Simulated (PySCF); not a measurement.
## Run report: P$_{2}$H$_{2}$, NMR shielding calculation

System: P$_{2}$H$_{2}$.
Method: GIAO PBE0/pcSseg-2 NMR shielding, non-relativistic, gas phase (PySCF 2.14.0).

The geometry comes from this level: GFN2-xTB.

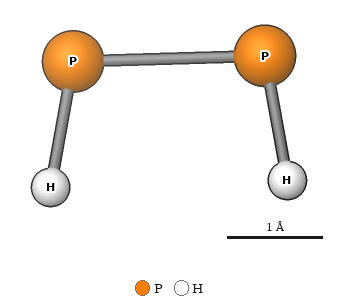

**Figure 1.** The structure as given in the input (ball-and-stick view, seen at a tilt). Bond lengths as drawn: H–P 1.40 Å and P–P 2.03 Å.

Input file:
```
{"job": {"kind": "nmr", "xc": "PBE0", "basis": "pcSseg-2", "pop": false}, "charge": 0, "multiplicity": 1}
P     -1.031727    -0.617341     0.198071
P      0.992528    -0.708192     0.116135
H     -1.225104     0.721242    -0.174634
H      1.274537     0.609064    -0.275700
```

The first line tells a small driver script what to run in PySCF; the rest is the geometry in Å.

Command:
```bash
OMP_NUM_THREADS=1 python <driver script> task.json out
```

Log:
```
coarse grid: 4488 points
cycle   1  E = -683.6332526356  dE =  1.338e-02  |g| = 1.569e-01  |ddm| = 1.597e+00
cycle   2  E = -683.6348235033  dE = -1.571e-03  |g| = 8.555e-02  |ddm| = 2.258e-01
cycle   3  E = -683.6365415665  dE = -1.718e-03  |g| = 3.270e-02  |ddm| = 1.189e-01
cycle   4  E = -683.6368191029  dE = -2.775e-04  |g| = 2.074e-03  |ddm| = 3.416e-02
cycle   5  E = -683.6368199948  dE = -8.919e-07  |g| = 3.323e-04  |ddm| = 2.441e-03
final grid: 34600 points
cycle   6  E = -683.6445502511  dE = -1.783e-05  |g| = 1.624e-03  |ddm| = 1.453e-02
cycle   7  E = -683.6445503666  dE = -1.155e-07  |g| = 1.528e-03  |ddm| = 3.388e-03
cycle   8  E = -683.6445509475  dE = -5.809e-07  |g| = 3.677e-04  |ddm| = 1.751e-03
cycle   9  E = -683.6445509706  dE = -2.304e-08  |g| = 2.595e-04  |ddm| = 6.047e-04
cycle  10  E = -683.6445509948  dE = -2.421e-08  |g| = 4.212e-05  |ddm| = 2.794e-04
cycle  11  E = -683.6445509953  dE = -4.893e-10  |g| = 4.062e-06  |ddm| = 4.260e-05
```

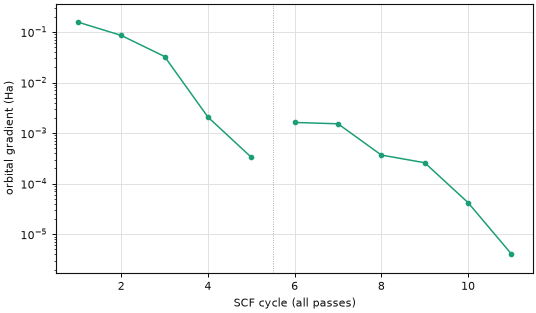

**Figure 2.** Convergence of the self-consistent field: orbital gradient against the SCF cycle. The dotted line marks the change from a coarse to the final integration grid. The first 5 cycles use a coarse grid, the final grid takes over at cycle 6, and the field converges after 11 cycles in all.

```
converged SCF energy = -683.6445509953

GIAO shielding tensors (ppm)
atom      isotropic    diamagn.    paramagn.     s11        s22        s33       span
  0 P     -265.112     966.593   -1231.705  -1203.298   -178.243    586.206   1789.504
  1 P     -265.294     966.591   -1231.884  -1203.672   -178.218    586.010   1789.682
  2 H       19.821      31.042     -11.221     12.695     22.406     24.362     11.666
  3 H       19.820      31.039     -11.218     12.697     22.408     24.356     11.660
```

Results in brief:

| quantity | value |
| --- | --- |
| outcome | converged |
| total energy | −683.644551 hartree |
| HOMO | −7.88 eV |
| LUMO | −3.02 eV |
| dipole moment | 1.46 D |
| isotropic shielding, P | −265.3 to −265.1 ppm |
| isotropic shielding, H | 19.8 ppm |
| hardware | 1 CPU thread, shared host |
| wall time | 3.5 s |
| peak memory | 0.41 GiB |

Hardware: one thread of AMD EPYC 7B13. The machine was shared with other jobs.
